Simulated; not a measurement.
# Molecular dynamics of Si₂H₆SF₂ (part 1 of 3)

System: Si₂H₆SF₂.
Method: RKS PBE0-D4/def2-SVP.

It belongs to a series of runs on one base structure; here: dynamics from the highest image of the converged band. Figures and captions count atoms from 1; the log counts them from 0 in places.

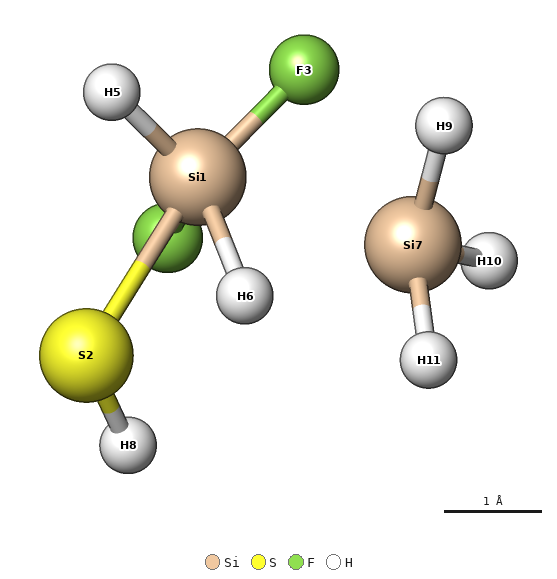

**Figure 1.** The input geometry (ball-and-stick view, seen at a tilt; atoms are numbered from 1 in the order of the input).

Input file:
```yaml
crystal:
  periodic: [false, false, false]
  atoms:
    - { symbol: Si, position_ang: [-1.142187, -0.255242, 0.007581] }
    - { symbol: S, position_ang: [-0.630454, 1.013534, 2.012339] }
    - { symbol: F, position_ang: [-1.112224, -1.022327, -1.457973] }
    - { symbol: F, position_ang: [-1.356763, -1.583321, 0.905991] }
    - { symbol: H, position_ang: [-2.162336, 0.77112, -0.277788] }
    - { symbol: H, position_ang: [0.239499, 0.576829, 0.545106] }
    - { symbol: Si, position_ang: [1.244795, 0.120283, -0.913407] }
    - { symbol: H, position_ang: [0.047301, 0.018217, 2.626252] }
    - { symbol: H, position_ang: [0.9254, 0.798989, -2.197252] }
    - { symbol: H, position_ang: [1.634123, -1.306919, -1.066775] }
    - { symbol: H, position_ang: [2.312747, 0.868834, -0.183972] }
basis:
  gaussian: { orbitals: def2-SVP }
hamiltonian:
  xc: pbe0
  dispersion: d4
md:
  timestep: 0.5
  n_steps: 200
  ensemble: nve
  temperature: 300.0
  initial_velocities: maxwell_boltzmann
  seed: 10945
```

Hardware: 2 threads of Intel Xeon (Granite Rapids), 16 GiB of memory available, shared host.

Launch command:
```bash
dft run input.yaml --threads 2 --pin off --max-ram 3072MiB --backend cpu --events-out ev --progress --plain --runs-dir out
```

Log:
```
Engine: dft, x86_64-unknown-linux-gnu
Functional definition: PBE0
  parameter a = 0.25
  parameter kappa = 0.804
  parameter beta = 0.06672455060314922
  exchange = (1 - a)*pbe_x(kappa = kappa, mu = beta*pi^2/3) + a*exact_x
  correlation = pbe_c(beta = beta)
1125 factors; integrals over basis functions are off by at most 5.6e-4 eV
mean field evaluation 1: about -32092.2359 eV, gradient 3.9e1 eV
mean field evaluation 2: about -32089.2265 eV, gradient 6.0e1 eV
mean field evaluation 4: about -32094.6894 eV, gradient 1.6e0 eV
mean field evaluation 8: about -32094.7044 eV, gradient 7.5e-2 eV
mean field evaluation 16: about -32094.7044 eV, gradient 1.7e-5 eV
mean field -32094.70440325 eV, -1179.4586322474 hartree, gradient 1.7e-5 eV, S^2 0.000000; 0 other end points of the search recorded, 0 dependent functions left out
the calculation of the forces begins
reference -32094.70442995 eV, -1179.4586332286 hartree; 34, 34 occupied and 78, 78 virtual orbitals, 1125 factors
md step     0: t =     0.00 fs  T =   300.0 K  F+E_penalty+E_count = -32094.94373586 eV  E_kin = 0.349002 eV  conserved = -32094.59473387 eV  (26 SCF iters)
these checks for a lower state are left out or cut short: starts, cluster_reference, orbital_swaps, neighbouring_geometries, increment
1125 factors; integrals over basis functions are off by at most 5.6e-4 eV
mean field -32094.70023121 eV, -1179.4584789279 hartree, gradient 7.2e-6 eV, S^2 0.000000; 0 other end points of the search recorded, 0 dependent functions left out
the calculation of the forces begins
reference -32094.70025788 eV, -1179.4584799080 hartree; 34, 34 occupied and 78, 78 virtual orbitals, 1125 factors
md step     1: t =     0.50 fs  T =   296.6 K  F+E_penalty+E_count = -32094.93968299 eV  E_kin = 0.344995 eV  conserved = -32094.59468834 eV  (29 SCF iters)
[... from here on the SCF iterations and repeated set-up lines of each step are left out, up to the last step ...]
md step     2: t =     1.00 fs  T =   286.8 K  F+E_penalty+E_count = -32094.92823998 eV  E_kin = 0.333674 eV  conserved = -32094.59456582 eV  (29 SCF iters)
md step     3: t =     1.50 fs  T =   272.4 K  F+E_penalty+E_count = -32094.91131230 eV  E_kin = 0.316923 eV  conserved = -32094.59438962 eV  (29 SCF iters)
md step     4: t =     2.00 fs  T =   255.7 K  F+E_penalty+E_count = -32094.89163388 eV  E_kin = 0.297434 eV  conserved = -32094.59420005 eV  (28 SCF iters)
md step     5: t =     2.50 fs  T =   239.0 K  F+E_penalty+E_count = -32094.87214091 eV  E_kin = 0.278096 eV  conserved = -32094.59404453 eV  (29 SCF iters)
md step     6: t =     3.00 fs  T =   224.6 K  F+E_penalty+E_count = -32094.85525476 eV  E_kin = 0.261295 eV  conserved = -32094.59395996 eV  (29 SCF iters)
md step     7: t =     3.50 fs  T =   213.5 K  F+E_penalty+E_count = -32094.84230721 eV  E_kin = 0.248345 eV  conserved = -32094.59396196 eV  (29 SCF iters)
md step     8: t =     4.00 fs  T =   205.7 K  F+E_penalty+E_count = -32094.83329335 eV  E_kin = 0.239252 eV  conserved = -32094.59404141 eV  (30 SCF iters)
md step     9: t =     4.50 fs  T =   200.2 K  F+E_penalty+E_count = -32094.82701908 eV  E_kin = 0.232853 eV  conserved = -32094.59416575 eV  (29 SCF iters)
md step    10: t =     5.00 fs  T =   195.4 K  F+E_penalty+E_count = -32094.82158006 eV  E_kin = 0.227285 eV  conserved = -32094.59429522 eV  (29 SCF iters)
md step    11: t =     5.50 fs  T =   189.6 K  F+E_penalty+E_count = -32094.81497614 eV  E_kin = 0.220583 eV  conserved = -32094.59439318 eV  (29 SCF iters)
md step    12: t =     6.00 fs  T =   181.6 K  F+E_penalty+E_count = -32094.80567405 eV  E_kin = 0.211237 eV  conserved = -32094.59443699 eV  (29 SCF iters)
md step    13: t =     6.50 fs  T =   170.7 K  F+E_penalty+E_count = -32094.79296865 eV  E_kin = 0.198548 eV  conserved = -32094.59442035 eV  (30 SCF iters)
md step    14: t =     7.00 fs  T =   157.1 K  F+E_penalty+E_count = -32094.77709278 eV  E_kin = 0.182742 eV  conserved = -32094.59435116 eV  (29 SCF iters)
md step    15: t =     7.50 fs  T =   141.7 K  F+E_penalty+E_count = -32094.75910250 eV  E_kin = 0.164855 eV  conserved = -32094.59424715 eV  (30 SCF iters)
md step    16: t =     8.00 fs  T =   125.9 K  F+E_penalty+E_count = -32094.74060925 eV  E_kin = 0.146479 eV  conserved = -32094.59413017 eV  (30 SCF iters)
md step    17: t =     8.50 fs  T =   111.3 K  F+E_penalty+E_count = -32094.72344407 eV  E_kin = 0.129423 eV  conserved = -32094.59402080 eV  (24 SCF iters)
md step    18: t =     9.00 fs  T =    99.2 K  F+E_penalty+E_count = -32094.70932834 eV  E_kin = 0.115393 eV  conserved = -32094.59393514 eV  (26 SCF iters)
md step    19: t =     9.50 fs  T =    90.9 K  F+E_penalty+E_count = -32094.69960446 eV  E_kin = 0.105719 eV  conserved = -32094.59388558 eV  (24 SCF iters)
md step    20: t =    10.00 fs  T =    87.0 K  F+E_penalty+E_count = -32094.69504978 eV  E_kin = 0.101173 eV  conserved = -32094.59387686 eV  (25 SCF iters)
md step    21: t =    10.50 fs  T =    87.6 K  F+E_penalty+E_count = -32094.69579949 eV  E_kin = 0.101892 eV  conserved = -32094.59390715 eV  (25 SCF iters)
md step    22: t =    11.00 fs  T =    92.3 K  F+E_penalty+E_count = -32094.70137633 eV  E_kin = 0.107408 eV  conserved = -32094.59396828 eV  (24 SCF iters)
md step    23: t =    11.50 fs  T =   100.4 K  F+E_penalty+E_count = -32094.71082240 eV  E_kin = 0.116776 eV  conserved = -32094.59404678 eV  (24 SCF iters)
md step    24: t =    12.00 fs  T =   110.7 K  F+E_penalty+E_count = -32094.72291383 eV  E_kin = 0.128787 eV  conserved = -32094.59412650 eV  (29 SCF iters)
md step    25: t =    12.50 fs  T =   122.3 K  F+E_penalty+E_count = -32094.73641958 eV  E_kin = 0.142228 eV  conserved = -32094.59419109 eV  (29 SCF iters)
md step    26: t =    13.00 fs  T =   134.2 K  F+E_penalty+E_count = -32094.75035213 eV  E_kin = 0.156124 eV  conserved = -32094.59422861 eV  (29 SCF iters)
md step    27: t =    13.50 fs  T =   146.1 K  F+E_penalty+E_count = -32094.76414684 eV  E_kin = 0.169911 eV  conserved = -32094.59423612 eV  (28 SCF iters)
md step    28: t =    14.00 fs  T =   157.7 K  F+E_penalty+E_count = -32094.77771550 eV  E_kin = 0.183498 eV  conserved = -32094.59421777 eV  (29 SCF iters)
md step    29: t =    14.50 fs  T =   169.5 K  F+E_penalty+E_count = -32094.79137514 eV  E_kin = 0.197191 eV  conserved = -32094.59418433 eV  (29 SCF iters)
md step    30: t =    15.00 fs  T =   181.8 K  F+E_penalty+E_count = -32094.80568843 eV  E_kin = 0.211543 eV  conserved = -32094.59414574 eV  (29 SCF iters)
md step    31: t =    15.50 fs  T =   195.3 K  F+E_penalty+E_count = -32094.82130593 eV  E_kin = 0.227198 eV  conserved = -32094.59410754 eV  (29 SCF iters)
md step    32: t =    16.00 fs  T =   210.4 K  F+E_penalty+E_count = -32094.83887513 eV  E_kin = 0.244805 eV  conserved = -32094.59407001 eV  (29 SCF iters)
md step    33: t =    16.50 fs  T =   227.8 K  F+E_penalty+E_count = -32094.85902793 eV  E_kin = 0.264995 eV  conserved = -32094.59403288 eV  (29 SCF iters)
md step    34: t =    17.00 fs  T =   247.9 K  F+E_penalty+E_count = -32094.88238523 eV  E_kin = 0.288386 eV  conserved = -32094.59399965 eV  (29 SCF iters)
md step    35: t =    17.50 fs  T =   271.2 K  F+E_penalty+E_count = -32094.90950308 eV  E_kin = 0.315521 eV  conserved = -32094.59398249 eV  (29 SCF iters)
md step    36: t =    18.00 fs  T =   298.0 K  F+E_penalty+E_count = -32094.94071085 eV  E_kin = 0.346713 eV  conserved = -32094.59399749 eV  (30 SCF iters)
md step    37: t =    18.50 fs  T =   328.2 K  F+E_penalty+E_count = -32094.97588110 eV  E_kin = 0.381820 eV  conserved = -32094.59406144 eV  (27 SCF iters)
md step    38: t =    19.00 fs  T =   361.0 K  F+E_penalty+E_count = -32095.01420174 eV  E_kin = 0.420018 eV  conserved = -32094.59418401 eV  (30 SCF iters)
md step    39: t =    19.50 fs  T =   395.1 K  F+E_penalty+E_count = -32095.05404514 eV  E_kin = 0.459679 eV  conserved = -32094.59436606 eV  (30 SCF iters, 3 dispersion substeps)
md step    40: t =    20.00 fs  T =   428.4 K  F+E_penalty+E_count = -32095.09298915 eV  E_kin = 0.498395 eV  conserved = -32094.59459413 eV  (30 SCF iters, 3 dispersion substeps)
md step    41: t =    20.50 fs  T =   458.3 K  F+E_penalty+E_count = -32095.12804681 eV  E_kin = 0.533209 eV  conserved = -32094.59483759 eV  (29 SCF iters, 3 dispersion substeps)
md step    42: t =    21.00 fs  T =   482.3 K  F+E_penalty+E_count = -32095.15616136 eV  E_kin = 0.561121 eV  conserved = -32094.59504057 eV  (30 SCF iters, 3 dispersion substeps)
md step    43: t =    21.50 fs  T =   498.5 K  F+E_penalty+E_count = -32095.17503869 eV  E_kin = 0.579912 eV  conserved = -32094.59512633 eV  (30 SCF iters, 3 dispersion substeps)
md step    44: t =    22.00 fs  T =   506.5 K  F+E_penalty+E_count = -32095.18426319 eV  E_kin = 0.589247 eV  conserved = -32094.59501577 eV  (29 SCF iters, 3 dispersion substeps)
md step    45: t =    22.50 fs  T =   508.6 K  F+E_penalty+E_count = -32095.18637704 eV  E_kin = 0.591700 eV  conserved = -32094.59467658 eV  (29 SCF iters, 3 dispersion substeps)
md step    46: t =    23.00 fs  T =   509.8 K  F+E_penalty+E_count = -32095.18721313 eV  E_kin = 0.593034 eV  conserved = -32094.59417870 eV  (30 SCF iters, 3 dispersion substeps)
md step    47: t =    23.50 fs  T =   516.6 K  F+E_penalty+E_count = -32095.19469405 eV  E_kin = 0.600981 eV  conserved = -32094.59371338 eV  (30 SCF iters, 3 dispersion substeps)
md step    48: t =    24.00 fs  T =   535.1 K  F+E_penalty+E_count = -32095.21595793 eV  E_kin = 0.622446 eV  conserved = -32094.59351161 eV  (29 SCF iters, 3 dispersion substeps)
md step    49: t =    24.50 fs  T =   567.6 K  F+E_penalty+E_count = -32095.25403054 eV  E_kin = 0.660336 eV  conserved = -32094.59369435 eV  (29 SCF iters, 3 dispersion substeps)
md step    50: t =    25.00 fs  T =   612.0 K  F+E_penalty+E_count = -32095.30613731 eV  E_kin = 0.711955 eV  conserved = -32094.59418272 eV  (29 SCF iters, 3 dispersion substeps)
md step    51: t =    25.50 fs  T =   662.0 K  F+E_penalty+E_count = -32095.36492384 eV  E_kin = 0.770177 eV  conserved = -32094.59474709 eV  (29 SCF iters, 3 dispersion substeps)
md step    52: t =    26.00 fs  T =   710.6 K  F+E_penalty+E_count = -32095.42183238 eV  E_kin = 0.826672 eV  conserved = -32094.59516021 eV  (29 SCF iters, 3 dispersion substeps)
md step    53: t =    26.50 fs  T =   752.3 K  F+E_penalty+E_count = -32095.47048273 eV  E_kin = 0.875167 eV  conserved = -32094.59531597 eV  (29 SCF iters, 3 dispersion substeps)
md step    54: t =    27.00 fs  T =   784.9 K  F+E_penalty+E_count = -32095.50833830 eV  E_kin = 0.913097 eV  conserved = -32094.59524150 eV  (29 SCF iters, 3 dispersion substeps)
md step    55: t =    27.50 fs  T =   809.2 K  F+E_penalty+E_count = -32095.53640020 eV  E_kin = 0.941363 eV  conserved = -32094.59503724 eV  (29 SCF iters, 3 dispersion substeps)
md step    56: t =    28.00 fs  T =   827.8 K  F+E_penalty+E_count = -32095.55776699 eV  E_kin = 0.962962 eV  conserved = -32094.59480515 eV  (27 SCF iters, 3 dispersion substeps)
md step    57: t =    28.50 fs  T =   843.7 K  F+E_penalty+E_count = -32095.57609964 eV  E_kin = 0.981491 eV  conserved = -32094.59460896 eV  (29 SCF iters, 3 dispersion substeps)
md step    58: t =    29.00 fs  T =   859.7 K  F+E_penalty+E_count = -32095.59461912 eV  E_kin = 1.000151 eV  conserved = -32094.59446807 eV  (29 SCF iters, 3 dispersion substeps)
md step    59: t =    29.50 fs  T =   878.0 K  F+E_penalty+E_count = -32095.61576384 eV  E_kin = 1.021392 eV  conserved = -32094.59437221 eV  (29 SCF iters, 3 dispersion substeps)
md step    60: t =    30.00 fs  T =   900.0 K  F+E_penalty+E_count = -32095.64130077 eV  E_kin = 1.047001 eV  conserved = -32094.59430003 eV  (29 SCF iters, 3 dispersion substeps)
md step    61: t =    30.50 fs  T =   926.9 K  F+E_penalty+E_count = -32095.67258800 eV  E_kin = 1.078348 eV  conserved = -32094.59424039 eV  (29 SCF iters, 3 dispersion substeps)
md step    62: t =    31.00 fs  T =   959.8 K  F+E_penalty+E_count = -32095.71071760 eV  E_kin = 1.116520 eV  conserved = -32094.59419795 eV  (29 SCF iters, 3 dispersion substeps)
md step    63: t =    31.50 fs  T =   999.0 K  F+E_penalty+E_count = -32095.75642192 eV  E_kin = 1.162228 eV  conserved = -32094.59419370 eV  (30 SCF iters, 3 dispersion substeps)
md step    64: t =    32.00 fs  T =  1044.8 K  F+E_penalty+E_count = -32095.80974621 eV  E_kin = 1.215493 eV  conserved = -32094.59425353 eV  (29 SCF iters, 3 dispersion substeps)
md step    65: t =    32.50 fs  T =  1096.2 K  F+E_penalty+E_count = -32095.86962962 eV  E_kin = 1.275230 eV  conserved = -32094.59439934 eV  (29 SCF iters, 3 dispersion substeps)
md step    66: t =    33.00 fs  T =  1151.0 K  F+E_penalty+E_count = -32095.93358762 eV  E_kin = 1.338958 eV  conserved = -32094.59462937 eV  (29 SCF iters, 3 dispersion substeps)
md step    67: t =    33.50 fs  T =  1205.9 K  F+E_penalty+E_count = -32095.99774406 eV  E_kin = 1.402834 eV  conserved = -32094.59490966 eV  (29 SCF iters, 3 dispersion substeps)
md step    68: t =    34.00 fs  T =  1256.9 K  F+E_penalty+E_count = -32096.05736284 eV  E_kin = 1.462190 eV  conserved = -32094.59517278 eV  (29 SCF iters, 3 dispersion substeps)
md step    69: t =    34.50 fs  T =  1300.2 K  F+E_penalty+E_count = -32096.10787522 eV  E_kin = 1.512540 eV  conserved = -32094.59533555 eV  (29 SCF iters, 3 dispersion substeps)
md step    70: t =    35.00 fs  T =  1333.1 K  F+E_penalty+E_count = -32096.14613815 eV  E_kin = 1.550804 eV  conserved = -32094.59533374 eV  (29 SCF iters, 3 dispersion substeps)
md step    71: t =    35.50 fs  T =  1354.9 K  F+E_penalty+E_count = -32096.17141353 eV  E_kin = 1.576251 eV  conserved = -32094.59516287 eV  (29 SCF iters, 3 dispersion substeps)
md step    72: t =    36.00 fs  T =  1367.3 K  F+E_penalty+E_count = -32096.18549159 eV  E_kin = 1.590595 eV  conserved = -32094.59489689 eV  (29 SCF iters, 3 dispersion substeps)
md step    73: t =    36.50 fs  T =  1372.8 K  F+E_penalty+E_count = -32096.19168368 eV  E_kin = 1.597019 eV  conserved = -32094.59466496 eV  (29 SCF iters, 3 dispersion substeps)
md step    74: t =    37.00 fs  T =  1374.0 K  F+E_penalty+E_count = -32096.19305871 eV  E_kin = 1.598485 eV  conserved = -32094.59457338 eV  (29 SCF iters, 3 dispersion substeps)
md step    75: t =    37.50 fs  T =  1372.2 K  F+E_penalty+E_count = -32096.19096056 eV  E_kin = 1.596317 eV  conserved = -32094.59464341 eV  (25 SCF iters, 3 dispersion substeps)
md step    76: t =    38.00 fs  T =  1366.7 K  F+E_penalty+E_count = -32096.18472440 eV  E_kin = 1.589930 eV  conserved = -32094.59479397 eV  (29 SCF iters, 3 dispersion substeps)
md step    77: t =    38.50 fs  T =  1356.3 K  F+E_penalty+E_count = -32096.17272485 eV  E_kin = 1.577810 eV  conserved = -32094.59491477 eV  (29 SCF iters, 3 dispersion substeps)
md step    78: t =    39.00 fs  T =  1340.1 K  F+E_penalty+E_count = -32096.15389107 eV  E_kin = 1.558962 eV  conserved = -32094.59492937 eV  (29 SCF iters, 3 dispersion substeps)
md step    79: t =    39.50 fs  T =  1318.5 K  F+E_penalty+E_count = -32096.12872394 eV  E_kin = 1.533892 eV  conserved = -32094.59483159 eV  (29 SCF iters, 3 dispersion substeps)
md step    80: t =    40.00 fs  T =  1293.4 K  F+E_penalty+E_count = -32096.09934392 eV  E_kin = 1.504678 eV  conserved = -32094.59466610 eV  (28 SCF iters, 3 dispersion substeps)
md step    81: t =    40.50 fs  T =  1267.3 K  F+E_penalty+E_count = -32096.06882059 eV  E_kin = 1.474332 eV  conserved = -32094.59448864 eV  (28 SCF iters, 3 dispersion substeps)
md step    82: t =    41.00 fs  T =  1243.0 K  F+E_penalty+E_count = -32096.04033121 eV  E_kin = 1.445992 eV  conserved = -32094.59433939 eV  (28 SCF iters, 3 dispersion substeps)
md step    83: t =    41.50 fs  T =  1222.6 K  F+E_penalty+E_count = -32096.01655369 eV  E_kin = 1.422321 eV  conserved = -32094.59423295 eV  (30 SCF iters, 3 dispersion substeps)
md step    84: t =    42.00 fs  T =  1208.0 K  F+E_penalty+E_count = -32095.99942536 eV  E_kin = 1.405257 eV  conserved = -32094.59416826 eV  (29 SCF iters, 3 dispersion substeps)
md step    85: t =    42.50 fs  T =  1200.0 K  F+E_penalty+E_count = -32095.99015565 eV  E_kin = 1.396018 eV  conserved = -32094.59413754 eV  (29 SCF iters, 3 dispersion substeps)
md step    86: t =    43.00 fs  T =  1199.3 K  F+E_penalty+E_count = -32095.98933676 eV  E_kin = 1.395200 eV  conserved = -32094.59413668 eV  (29 SCF iters, 3 dispersion substeps)
md step    87: t =    43.50 fs  T =  1205.9 K  F+E_penalty+E_count = -32095.99702375 eV  E_kin = 1.402861 eV  conserved = -32094.59416262 eV  (28 SCF iters, 3 dispersion substeps)
md step    88: t =    44.00 fs  T =  1219.4 K  F+E_penalty+E_count = -32096.01276384 eV  E_kin = 1.418545 eV  conserved = -32094.59421905 eV  (28 SCF iters, 3 dispersion substeps)
md step    89: t =    44.50 fs  T =  1238.9 K  F+E_penalty+E_count = -32096.03556037 eV  E_kin = 1.441250 eV  conserved = -32094.59430995 eV  (28 SCF iters, 3 dispersion substeps)
md step    90: t =    45.00 fs  T =  1263.1 K  F+E_penalty+E_count = -32096.06381630 eV  E_kin = 1.469378 eV  conserved = -32094.59443811 eV  (28 SCF iters, 3 dispersion substeps)
md step    91: t =    45.50 fs  T =  1290.0 K  F+E_penalty+E_count = -32096.09529272 eV  E_kin = 1.500691 eV  conserved = -32094.59460215 eV  (28 SCF iters, 3 dispersion substeps)
md step    92: t =    46.00 fs  T =  1317.2 K  F+E_penalty+E_count = -32096.12714417 eV  E_kin = 1.532353 eV  conserved = -32094.59479068 eV  (28 SCF iters, 3 dispersion substeps)
md step    93: t =    46.50 fs  T =  1342.0 K  F+E_penalty+E_count = -32096.15612312 eV  E_kin = 1.561150 eV  conserved = -32094.59497353 eV  (25 SCF iters, 3 dispersion substeps)
md step    94: t =    47.00 fs  T =  1361.6 K  F+E_penalty+E_count = -32096.17906232 eV  E_kin = 1.583965 eV  conserved = -32094.59509700 eV  (28 SCF iters, 3 dispersion substeps)
md step    95: t =    47.50 fs  T =  1374.1 K  F+E_penalty+E_count = -32096.19367918 eV  E_kin = 1.598579 eV  conserved = -32094.59510057 eV  (29 SCF iters, 3 dispersion substeps)
md step    96: t =    48.00 fs  T =  1379.3 K  F+E_penalty+E_count = -32096.19951654 eV  E_kin = 1.604578 eV  conserved = -32094.59493867 eV  (29 SCF iters, 3 dispersion substeps)
md step    97: t =    48.50 fs  T =  1378.8 K  F+E_penalty+E_count = -32096.19858799 eV  E_kin = 1.603958 eV  conserved = -32094.59463005 eV  (28 SCF iters, 3 dispersion substeps)
md step    98: t =    49.00 fs  T =  1376.0 K  F+E_penalty+E_count = -32096.19506923 eV  E_kin = 1.600785 eV  conserved = -32094.59428413 eV  (28 SCF iters, 3 dispersion substeps)
md step    99: t =    49.50 fs  T =  1375.0 K  F+E_penalty+E_count = -32096.19370958 eV  E_kin = 1.599640 eV  conserved = -32094.59406997 eV  (28 SCF iters, 3 dispersion substeps)
md step   100: t =    50.00 fs  T =  1378.2 K  F+E_penalty+E_count = -32096.19746667 eV  E_kin = 1.603364 eV  conserved = -32094.59410221 eV  (29 SCF iters, 3 dispersion substeps)
md step   101: t =    50.50 fs  T =  1385.2 K  F+E_penalty+E_count = -32096.20579210 eV  E_kin = 1.611414 eV  conserved = -32094.59437806 eV  (30 SCF iters, 3 dispersion substeps)
md step   102: t =    51.00 fs  T =  1392.5 K  F+E_penalty+E_count = -32096.21471655 eV  E_kin = 1.619955 eV  conserved = -32094.59476154 eV  (30 SCF iters, 3 dispersion substeps)
md step   103: t =    51.50 fs  T =  1395.7 K  F+E_penalty+E_count = -32096.21878553 eV  E_kin = 1.623707 eV  conserved = -32094.59507822 eV  (29 SCF iters, 3 dispersion substeps)
```

The PBE0-D4/def2-SVP dynamics run behind this (11 atoms in its input) needed 6.4 min of wall time on 2 threads of Intel Xeon 6975P-C (Granite Rapids). The machine was shared, so the time is rough. The program was a development build.
